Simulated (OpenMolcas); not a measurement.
## Single-point calculation of C8H16 (part 1 of 3)

System: C8H16 (1,1-dimethylcyclohexane), SMILES CC1(C)CCCCC1.
Method: CASSCF/ANO-XS-VDZ, DKH2 (OpenMolcas 26.06).

The geometry comes from this level: GFN2-xTB.

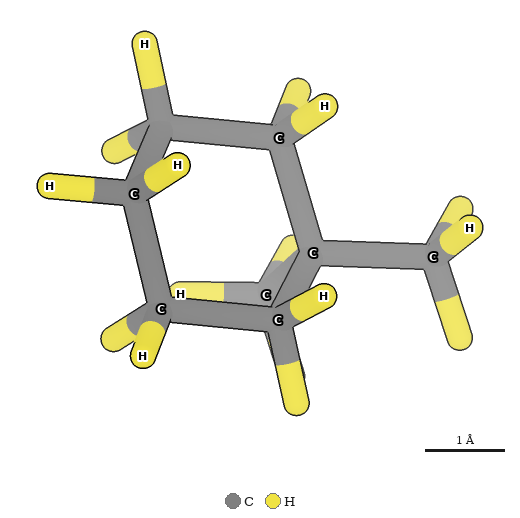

*The structure (stick view, seen at a tilt).*

## The input
```
&GATEWAY
 COORD=geom.xyz
 BASIS=ANO-XS-MB
 GROUP=NoSym

&SEWARD
 RELATIVISTIC=R02E00

&RASSCF
 FILEORB=$CurrDir/step1.ScfOrb
 SPIN=1
 NACTEL=6 0 0
 INACTIVE=29
 RAS2=6
 ORBLISTING=Nothing
>>> COPY $Project.RunFile RUNFIL1
>>> COPY $Project.RasOrb INPORB

&GATEWAY
 COORD=geom.xyz
 BASIS=ANO-XS-VDZ
 GROUP=NoSym
 RICD

&SEWARD
 RELATIVISTIC=R02E00
>>> COPY $Project.RunFile RUNFIL2

&EXPBAS

&RASSCF
 FILEORB=$Project.ExpOrb
 SPIN=1
 NACTEL=6 0 0
 INACTIVE=29
 RAS2=6
 ORBLISTING=Nothing
```

## File geom.xyz
```
24

C      0.340120    -1.183030    -1.424140
C      0.356510    -0.768240     0.048920
C      0.987770    -1.907670     0.856720
C     -1.068850    -0.524420     0.567200
C     -1.717850     0.723220    -0.025960
C     -0.855990     1.952670     0.238370
C      0.540560     1.751200    -0.339580
C      1.192120     0.504620     0.252670
H      1.353620    -1.372370    -1.772020
H     -0.095720    -0.414400    -2.054650
H     -0.239810    -2.094960    -1.551270
H      1.019600    -1.660440     1.915870
H      2.005070    -2.095680     0.519980
H      0.412780    -2.823600     0.737750
H     -1.687710    -1.398660     0.351630
H     -1.027610    -0.409450     1.653550
H     -2.706710     0.860390     0.418000
H     -1.856300     0.599180    -1.101260
H     -0.780610     2.116120     1.316260
H     -1.320060     2.837650    -0.202680
H      1.162890     2.621540    -0.118730
H      0.476420     1.661790    -1.425270
H      1.327740     0.662020     1.325920
H      2.182030     0.362520    -0.187290
```

Machine: 1 thread of Arm Neoverse V1, 24 GiB of memory available, shared host.

Launched with:
```bash
export MOLCAS_MEM=1860
pymolcas step2.inp > step2.log
```

## The program's output
```
--- Start Module: gateway ---

                                              &GATEWAY

                       available to each process: 1.9 GB of memory, 1 thread

++    Symmetry information:
      ---------------------

                    Character Table for C1

                             E
                    a        1  x, y, xy, Rz, z, xz, Ry, yz, Rx, I
--

++    Basis set information:
      ----------------------

      Basis set label: C.ANO-XS...2S1P.

      Electronic valence basis set:
      ------------------
      Associated Effective Charge   6.000000 au
      Associated Actual Charge      6.000000 au
      Nuclear Model: Finite nucleus - Gaussian distribution
        Gaussian exponent, Xi/bohr**(-2):  6.80775E+08

      Shell  nPrim  nBasis  Cartesian Spherical Contaminant
         s       8       2        X
         p       4       1        X

      Basis set label: H.ANO-XS...1S.

      Electronic valence basis set:
      ------------------
      Associated Effective Charge   1.000000 au
      Associated Actual Charge      1.000000 au
      Nuclear Model: Finite nucleus - Gaussian distribution
        Gaussian exponent, Xi/bohr**(-2):  2.12482E+09

      Shell  nPrim  nBasis  Cartesian Spherical Contaminant
         s       4       1        X
--

++    Molecular structure info:
      -------------------------

                    ************************************************
                    **** Cartesian Coordinates / bohr, angstrom ****
                    ************************************************

     Center  Label                x              y              z                     x              y              z
        1      C1               0.642734      -2.235603      -2.691235              0.340120      -1.183030      -1.424140
        2      C2               0.673706      -1.451763       0.092445              0.356510      -0.768240       0.048920
        3      C3               1.866615      -3.604974       1.618966              0.987770      -1.907670       0.856720
        4      C4              -2.019834      -0.991010       1.071853             -1.068850      -0.524420       0.567200
        5      C5              -3.246266       1.366688      -0.049057             -1.717850       0.723220      -0.025960
        6      C6              -1.617587       3.690012       0.450454             -0.855990       1.952670       0.238370
        7      C7               1.021510       3.309288      -0.641713              0.540560       1.751200      -0.339580
        8      C8               2.252780       0.953594       0.477477              1.192120       0.504620       0.252670
        9      H9               2.557971      -2.593403      -3.348632              1.353620      -1.372370      -1.772020
       10      H10             -0.180885      -0.783103      -3.882726             -0.095720      -0.414400      -2.054650
       11      H11             -0.453175      -3.958901      -2.931475             -0.239810      -2.094960      -1.551270
       12      H12              1.926765      -3.137777       3.620470              1.019600      -1.660440       1.915870
       13      H13              3.789033      -3.960261       0.982620              2.005070      -2.095680       0.519980
       14      H14              0.780041      -5.335831       1.394145              0.412780      -2.823600       0.737750
       15      H15             -3.189310      -2.643084       0.664484             -1.687710      -1.398660       0.351630
       16      H16             -1.941901      -0.773748       3.124757             -1.027610      -0.409450       1.653550
       17      H17             -5.114941       1.625901       0.789906             -2.706710       0.860390       0.418000
       18      H18             -3.507899       1.132286      -2.081080             -1.856300       0.599180      -1.101260
       19      H19             -1.475139       3.998887       2.487371             -0.780610       2.116120       1.316260
       20      H20             -2.494552       5.362381      -0.383010             -1.320060       2.837650      -0.202680
       21      H21              2.197544       4.953993      -0.224367              1.162890       2.621540      -0.118730
       22      H22              0.900303       3.140328      -2.693370              0.476420       1.661790      -1.425270
       23      H23              2.509065       1.251036       2.505626              1.327740       0.662020       1.325920
       24      H24              4.123439       0.685064      -0.353927              2.182030       0.362520      -0.187290

                    *************************************************
                    **** InterNuclear Distances / bohr, angstrom ****
                    *************************************************

     Atom centers         bohr        angstrom
   10 H10       1 C1      2.051281        1.085491
   13 H13       3 C3      2.055932        1.087953
   14 H14       3 C3      2.055980        1.087978
   12 H12       3 C3      2.056187        1.088088
    9 H9        1 C1      2.056290        1.088142
   11 H11       1 C1      2.056329        1.088162
   18 H18       5 C5      2.062162        1.091249
   22 H22       7 C7
   20 H20       6 C6      2.064110        1.092280
   21 H21       7 C7      2.064530        1.092502
   24 H24       8 C8      2.064632        1.092556
   15 H15       4 C4      2.064697        1.092590
   17 H17       5 C5
   19 H19       6 C6      2.065121        1.092815
   23 H23       8 C8      2.065803        1.093176
   16 H16       4 C4      2.065839        1.093195
    6 C6        5 C5      2.880962        1.524539
    7 C7        6 C6      2.881425        1.524785
    8 C8        7 C7      2.884079        1.526189
    5 C5        4 C4      2.884322        1.526318
    2 C2        1 C1      2.892099        1.530433
    3 C3        2 C2      2.896483        1.532753
    4 C4        2 C2      2.902876        1.536136
    8 C8        2 C2      2.903010        1.536207
   10 H10       9 H9      3.326225        1.760163
   11 H11      10 H10     3.326366        1.760237
   22 H22      21 H21     3.326888        1.760514
   18 H18      17 H17     3.326980        1.760562
   13 H13      12 H12     3.332083        1.763262
   14 H14      12 H12     3.332107        1.763275
   16 H16      15 H15     3.332174        1.763311
   24 H24      23 H23     3.332202        1.763325
   11 H11       9 H9      3.332507        1.763487
   14 H14      13 H13     3.334003        1.764279
   20 H20      19 H19     3.337275        1.766010
   23 H23       7 C7      4.044127        2.140060
   16 H16       5 C5      4.044246        2.140123
   16 H16       2 C2      4.061529        2.149269
   23 H23       2 C2      4.061663        2.149340
   19 H19       5 C5      4.061875        2.149452
   21 H21       8 C8
   19 H19       7 C7      4.062016        2.149526
   17 H17       4 C4      4.062931        2.150010
   18 H18       6 C6      4.064960        2.151084
   22 H22       6 C6      4.065163        2.151192
   15 H15       5 C5      4.073163        2.155425
   24 H24       7 C7      4.073247        2.155469
   17 H17       6 C6      4.075201        2.156503
   21 H21       6 C6      4.075322        2.156568
   20 H20       5 C5      4.079481        2.158768
   20 H20       7 C7      4.079805        2.158940
   18 H18       4 C4      4.082120        2.160165
   22 H22       8 C8      4.082312        2.160267
   24 H24       2 C2      4.082393        2.160309
   15 H15       2 C2      4.082814        2.160532
    9 H9        2 C2      4.085929        2.162180
   11 H11       2 C2      4.086526        2.162497
   13 H13       2 C2      4.097589        2.168351
   14 H14       2 C2      4.097769        2.168446
   12 H12       2 C2      4.106063        2.172835
   10 H10       2 C2      4.120609        2.180532
   22 H22      10 H10     4.239911        2.243664
   18 H18      10 H10     4.240715        2.244090
   16 H16      12 H12     4.560805        2.413474
   23 H23      12 H12     4.565483        2.415949
   23 H23      21 H21     4.611051        2.440063
   17 H17      16 H16     4.612811        2.440995
   21 H21      19 H19     4.664156        2.468165
   19 H19      17 H17     4.664826        2.468520
   22 H22      20 H20     4.669082        2.470772
   20 H20      18 H18     4.669477        2.470981
   24 H24      22 H22     4.678667        2.475844
   18 H18      15 H15     4.679000        2.476020
   17 H17      15 H15     4.684872        2.479127
   24 H24      21 H21     4.685042        2.479217
    3 C3        1 C1      4.685178        2.479289
   14 H14      11 H11     4.704015        2.489257
   13 H13       9 H9      4.705694        2.490146
   15 H15      11 H11     4.706244        2.490437
   24 H24       9 H9      4.708216        2.491481
   20 H20      17 H17     4.712054        2.493511
   21 H21      20 H20     4.712506        2.493751
    8 C8        3 C3      4.715152        2.495151
    4 C4        3 C3      4.715572        2.495373
    7 C7        5 C5      4.726400        2.501103
    8 C8        4 C4      4.731807        2.503964
    6 C6        4 C4      4.739188        2.507870
    8 C8        6 C6      4.740090        2.508348
    4 C4        1 C1      4.774840        2.526737
    8 C8        1 C1      4.775349        2.527006
    7 C7        2 C2      4.829862        2.555853
    5 C5        2 C2      4.830101        2.555979
   19 H19      16 H16     4.837580        2.559937
   23 H23      19 H19     4.839928        2.561179
   24 H24      13 H13     4.845330        2.564038
   15 H15      14 H14     4.851704        2.567411
   22 H22      18 H18     4.882558        2.583739
   23 H23      16 H16     4.928913        2.608268
   23 H23       3 C3      4.977926        2.634205
   16 H16       3 C3      4.978759        2.634646
   24 H24       1 C1      5.109658        2.703915
   15 H15       1 C1      5.109936        2.704062
    9 H9        3 C3      5.116472        2.707520
   11 H11       3 C3      5.119884        2.709326
   14 H14       1 C1      5.130360        2.714870
   13 H13       1 C1      5.135256        2.717460
   12 H12       4 C4      5.165239        2.733327
   12 H12       8 C8      5.169526        2.735595
   13 H13       8 C8      5.173124        2.737499
   14 H14       4 C4      5.178865        2.740537
   16 H16       6 C6      5.213658        2.758949
   19 H19       4 C4      5.215310        2.759823
   23 H23       6 C6      5.215514        2.759931
   19 H19       8 C8      5.216404        2.760402
   11 H11       4 C4      5.223928        2.764384
    9 H9        8 C8      5.226227        2.765600
   18 H18       7 C7      5.227491        2.766269
   22 H22       5 C5      5.228023        2.766551
   24 H24       3 C3      5.233544        2.769472
   15 H15       3 C3      5.234371        2.769910
   16 H16       8 C8      5.252348        2.779423
   23 H23       4 C4      5.252942        2.779737
   10 H10       8 C8      5.286796        2.797652
   10 H10       4 C4      5.288933        2.798783
   10 H10       7 C7      5.357012        2.834809
   10 H10       5 C5      5.358654        2.835678
   18 H18       2 C2      5.374695        2.844166
   22 H22       2 C2      5.375818        2.844760
   18 H18       1 C1      5.379843        2.846890
   22 H22       1 C1      5.382098        2.848084
    7 C7        4 C4      5.538831        2.931023
    8 C8        5 C5      5.539621        2.931441
   23 H23      13 H13     5.578126        2.951817
   16 H16      14 H14     5.587180        2.956608
    6 C6        2 C2      5.640571        2.984862
--

            Nuclear Potential Energy            419.91133505 au

--- Stop Module: gateway /rc=_RC_ALL_IS_WELL_ ---

--- Start Module: seward ---

                                              &SEWARD

                       available to each process: 1.9 GB of memory, 1 thread

               SEWARD will generate:
                  Multipole Moment integrals up to order  2
                  Kinetic Energy integrals
                  Nuclear Attraction integrals (finite nuclei - Gaussian type)
                  One-Electron Hamiltonian integrals
                  Velocity integrals
                  Relativistic Douglas-Kroll-Hess integrals:
                    - Parametrization         : EXP
                    - DKH order of Hamiltonian: 2
                    - DKH order of Properties : 0
                         - multipole moment operators
                         - electric potential operators
                         - contact operators
                  Orbital angular momentum around ( -0.0418   0.1016   0.0323 )
                  Velocity quadrupole around ( -0.0418   0.1016   0.0323 )
                  Two-Electron Repulsion integrals

                   Integrals are discarded if absolute value <: 1.00E-14
                   Integral cutoff threshold is set to       <: 1.00E-16

            Nuclear Potential Energy            419.91133505 au

      Basis set specifications :
      Symmetry species         a
      Basis functions           56

--- Stop Module: seward /rc=_RC_ALL_IS_WELL_ ---
--- Module seward spent 2 seconds ---

--- Start Module: rasscf ---

                                              &RASSCF

                       available to each process: 1.9 GB of memory, 1 thread

      Header of the ONEINT file:
      --------------------------

      OrdInt status: non-squared

      Cartesian coordinates in angstrom:
      -----------------------------------------------------
      No.  Label        X            Y            Z
      -----------------------------------------------------
       1   C1         0.34012000  -1.18303000  -1.42414000
       2   C2         0.35651000  -0.76824000   0.04892000
       3   C3         0.98777000  -1.90767000   0.85672000
       4   C4        -1.06885000  -0.52442000   0.56720000
       5   C5        -1.71785000   0.72322000  -0.02596000
       6   C6        -0.85599000   1.95267000   0.23837000
       7   C7         0.54056000   1.75120000  -0.33958000
       8   C8         1.19212000   0.50462000   0.25267000
       9   H9         1.35362000  -1.37237000  -1.77202000
      10   H10       -0.09572000  -0.41440000  -2.05465000
      11   H11       -0.23981000  -2.09496000  -1.55127000
      12   H12        1.01960000  -1.66044000   1.91587000
      13   H13        2.00507000  -2.09568000   0.51998000
      14   H14        0.41278000  -2.82360000   0.73775000
      15   H15       -1.68771000  -1.39866000   0.35163000
      16   H16       -1.02761000  -0.40945000   1.65355000
      17   H17       -2.70671000   0.86039000   0.41800000
      18   H18       -1.85630000   0.59918000  -1.10126000
      19   H19       -0.78061000   2.11612000   1.31626000
      20   H20       -1.32006000   2.83765000  -0.20268000
      21   H21        1.16289000   2.62154000  -0.11873000
      22   H22        0.47642000   1.66179000  -1.42527000
      23   H23        1.32774000   0.66202000   1.32592000
      24   H24        2.18203000   0.36252000  -0.18729000
      -----------------------------------------------------
      Nuclear repulsion energy =  419.91133505

++    Wave function specifications:
      -----------------------------

      Number of closed shell electrons          58
      Number of electrons in active shells       6
      Max number of holes in RAS1 space          0
      Max nr of electrons in RAS3 space          0
      Number of inactive orbitals               29
      Number of active orbitals                  6
      Number of secondary orbitals              21
      Spin quantum number                      0.0
      State symmetry                             1
--

++    Orbital specifications:
      -----------------------

      Symmetry species                           1
                                                 a
      Frozen orbitals                            0
      Inactive orbitals                         29
      Active orbitals                            6
      RAS1 orbitals                              0
      RAS2 orbitals                              6
      RAS3 orbitals                              0
      Secondary orbitals                        21
      Deleted orbitals                           0
      Number of basis functions                 56
--

++    CI expansion specifications:
      ----------------------------

      Number of CSFs                           175
      Number of spin combinations              210
      Number of determinants                   400
      Number of root(s) required                 1
      Root chosen for geometry opt.              1
      CI root used                               1

      highest root included in the CI            1
      max. size of the explicit Hamiltonian    175
--

++    Optimization specifications:
      ----------------------------

      RASSCF algorithm: Conventional
      Maximum number of macro iterations       200
      Maximum number of SX iterations          100
      Threshold for RASSCF energy            1.000E-08
      Threshold for max MO rotation          1.000E-01
      Threshold for max BLB element          1.000E-04
      Level shift parameter                  5.000E-01
      Make Quasi-Newton update
--

      The MO-coefficients are taken from the file:
      step1.ScfOrb
      Title: SCF orbitals

      Total molecular charge    0.00
```

The OpenMolcas run behind this (24 atoms in its input) took 12 s on one thread of Arm Neoverse V1. The machine was shared with other jobs, which can slow a run.
